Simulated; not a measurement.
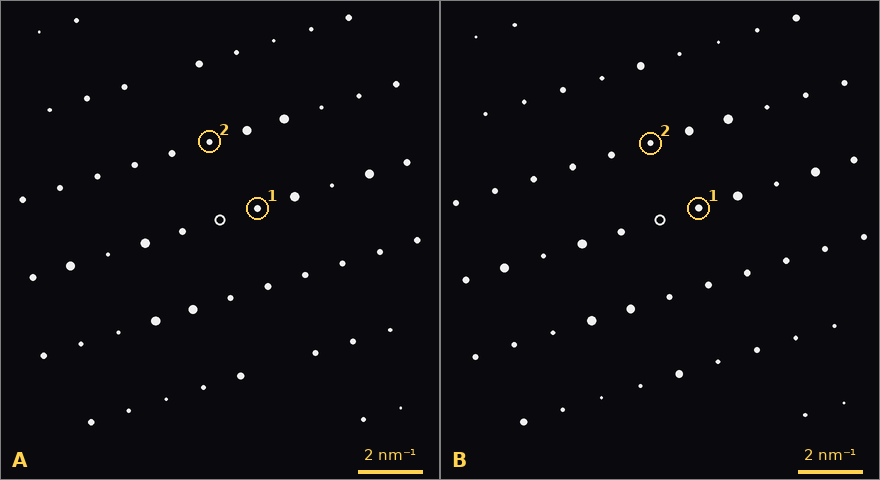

Kinematic electron diffraction patterns (200 kV, B = 0.5 Å², same scale) along [1-10] of the run's own cell, for the start and the end of one relaxation of Al2B2SeO7 with DFT, PAW plane waves, r2scan. k mesh 5×5×5. The start is a generated model structure, and the relaxation ends in the nearest stationary point of its symmetry, not necessarily the ground state. Spot 1 is 0 0 -1 and spot 2 is 1 1 -1 in both.

Start structure:

```
O Se Al B
1.0
     2.40906    4.17260    0.00000
    -2.40906    4.17260    0.00000
     0.00000   -2.78173    7.83905
O Se Al B
7 1 2 2
Direct
  0.50000 0.49990 0.49990
  0.32050 0.95720 0.79270
  0.51500 0.32050 0.79270
  0.95720 0.51500 0.79270
  0.48500 0.04280 0.20730
  0.04280 0.67950 0.20730
  0.67950 0.48500 0.20730
  0.00000 0.00000 0.00000
  0.57040 0.57030 0.71110
  0.42960 0.42970 0.28890
  0.73530 0.73520 0.20580
  0.26470 0.26480 0.79420
```

Which pattern belongs to the start structure, and which to the relaxed one?

B is the start: its cell gives d(1) = 7.839 Å, d(2) = 4.108 Å and an angle of 79.9°. A is the relaxed structure, with d(1) = 8.150 Å (+4.0 %), d(2) = 4.047 Å (-1.5 %) and 80.5°.

Name reflections whose intensity changes strongly on relaxation.

2 2 -1 fades out of sight; 2 2 1 goes from 4.1 to 12 % of the strongest spot.

What did the relaxation do to the structure and the energy?

The volume changed by +0.5 % to 13.20 Å³ an atom; with the mean shift removed, the atoms moved by up to 0.16 Å relative to the cell; the space group stayed R32 (No. 155); the free energy fell by 55 meV an atom. Relaxed cell: a = 4.738 Å, b = 4.738 Å, c = 8.597 Å, α = 106.00°, β = 106.00°, γ = 60.00°.

Timing: the run behind this (12 atoms in its input) took 5.6 min of wall time on 2 threads of Arm Neoverse N1, with a peak memory of 0.78 GiB. Command: `dft run input.yaml --threads 2 --pin off --max-ram 2560MiB --backend cpu --events-out ev --progress --plain --runs-dir out`. The host was shared with other jobs. The program was a development build.
